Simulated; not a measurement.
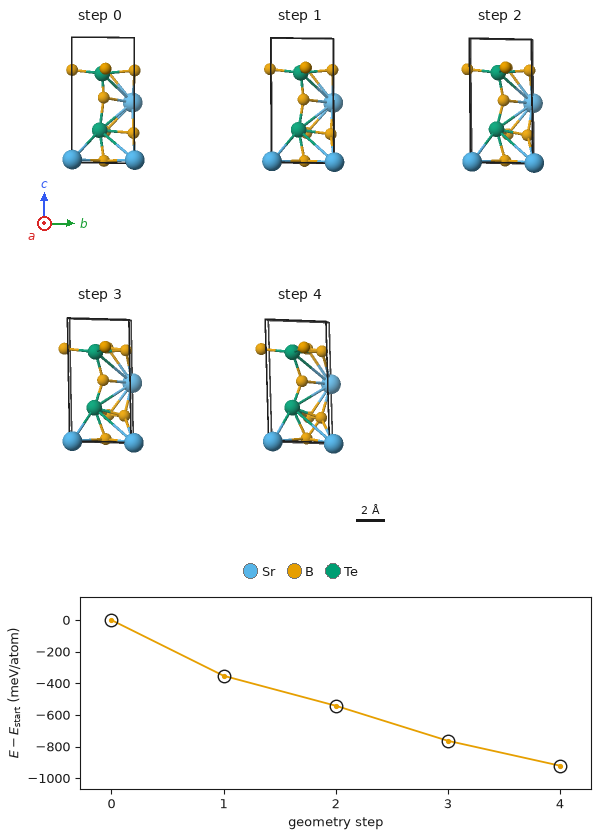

Frames of a relaxation of solid SrB₃Te (a generated structure, set up in P1) (coarse preliminary run), marked on the history of the run. A ball-and-stick model of the cell of the calculation, seen along the a axis.

These are results of DFT PBE, scalar-relativistic, plane waves, PAW, not measurements. (plane-wave cutoff 420 eV; k-point mesh 6 × 6 × 4; occupations gaussian; smearing width 0.2 eV; no spin polarisation; cell and atoms relaxed; force threshold 0.025 eV/Å; at most 60 steps)

**What happens along the run?**

The run was cut off at its time limit before the relaxation converged, so the last structure is only a point on the way. The energy falls by 921 meV per atom in 4 geometry steps. Largest force component: 10 eV/Å at the start, 2 eV/Å at the end. Pressure: 8.59 GPa at the start and 2.98 GPa at the end. A B atom moves most relative to the cell: 0.69 Å roughly along [−1 −3 −1]. Largest moves by element: B 0.69 Å, Te 0.53 Å, Sr 0.41 Å. Cell: a 4.528 → 4.231 Å (−6.6 %), b 4.616 → 4.496 Å (−2.6 %), c 9.267 → 8.956 Å (−3.3 %), α 90.5° → 93.8°, β 90.9° → 88.3°, γ 89.9° → 96.2°. Volume −12.8 %. Near-neighbour distances that change, for instance: B–B 3.023 → 1.563 Å, B–B 3.015 → 1.891 Å, B–B 2.787 → 1.696 Å, Sr–Te 4.014 → 4.983 Å. New bonds form: B–B (2.79 → 1.70 Å), B–B (3.02 → 1.56 Å). Bond angles that change, for instance: Sr–B–Te 94.3° → 136.5°, Te–B–Te 158.5° → 117.0°, Te–B–Te 167.5° → 134.0°. The space group stays P1 (No. 1). Cost: 5.4 min on 1 thread of Arm Neoverse V2, with other jobs on the host, peak memory 0.73 GiB. From step 0 to 1: Sr and B atoms move most (0.20 Å), volume −1.9 %, energy −352 meV per atom. From step 1 to 2: a B atom moves most (0.19 Å), volume −2.7 %, energy −189 meV per atom. From step 2 to 3: a B atom moves most (0.19 Å), volume −4.0 %, energy −222 meV per atom. From step 3 to 4: a B atom moves most (0.19 Å), volume −4.9 %, energy −157 meV per atom.

| step | E − E(0), meV/atom | largest force component, eV/Å | pressure, GPa | volume, Å³/atom |
| --- | --- | --- | --- | --- |
| 0 | 0.00 | 10.2411 | 8.59 | 19.368 |
| 1 | -352.19 | 2.7681 | 0.98 | 19.006 |
| 2 | -541.57 | 1.4833 | -1.11 | 18.490 |
| 3 | -763.19 | 2.0431 | -1.31 | 17.757 |
| 4 | -920.66 | 2.0076 | 2.98 | 16.895 |
